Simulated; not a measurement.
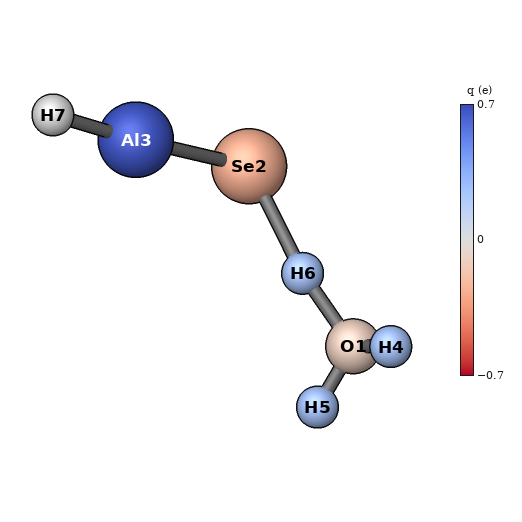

Atoms are coloured by their Mulliken charges. The species has charge +1 and is a spin singlet. The computed structure is the end point of a PBE-D4/def2-SVP optimisation. No frequency run is at hand to confirm it as a minimum. Properties computed with RKS PBE-D4/def2-SVP.

Which atom carries the highest charge (most positive or least negative)?

Al3 (0.65 e).

And the lowest?

Se2 (−0.26 e).

List the Mulliken charges.

| atom | value (e) |
| --- | --- |
| O1 | −0.10 |
| Se2 | −0.26 |
| Al3 | 0.65 |
| H4 | 0.24 |
| H5 | 0.24 |
| H6 | 0.23 |
| H7 | 0.00 |

Mulliken values depend strongly on the basis set and can even reverse the polarity of a bond.

Timing: the run behind this (7 atoms in its input) took 20 s (wall time) on 2 threads of Intel Xeon Platinum 8488C. The host was shared, and the program was a development build.
